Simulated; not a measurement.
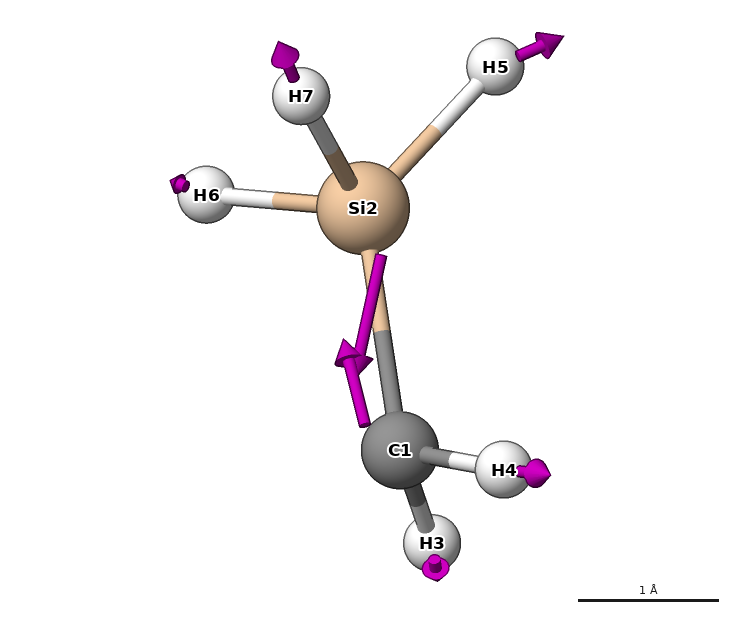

Arrows show the forces on the atoms, 1 Å of arrow for 1 eV/Å; forces under a tenth of the largest aren't drawn. State: charge −1, singlet. Level of theory: revPBE-D4/def2-TZVPPD.

### On which atom is the force largest, and how large is it?

On Si2: 0.93 eV/Å.

### Which bond do the forces act along most?

C1–Si2, now 1.828 Å: the forces pull its atoms together, so a first step downhill shortens it.

List the force components in the frame of the picture (x right, y up, z towards the viewer), in eV/Å.

```json
{"atom": "C1", "Fx": "−0.16", "Fy": "0.63", "Fz": "−0.26"}
{"atom": "Si2", "Fx": "−0.20", "Fy": "−0.90", "Fz": "0.12"}
{"atom": "H3", "Fx": "0.02", "Fy": "−0.17", "Fz": "−0.22"}
{"atom": "H4", "Fx": "0.23", "Fy": "−0.03", "Fz": "0.30"}
{"atom": "H5", "Fx": "0.34", "Fy": "0.15", "Fz": "−0.13"}
{"atom": "H6", "Fx": "−0.12", "Fy": "0.05", "Fz": "−0.09"}
{"atom": "H7", "Fx": "−0.11", "Fy": "0.27", "Fz": "0.28"}
```

Run time: the revPBE-D4/def2-TZVPPD run behind this (7 atoms in its input) took 0.9 s (wall time) on 4 threads (processor not recorded). The program was a development build.
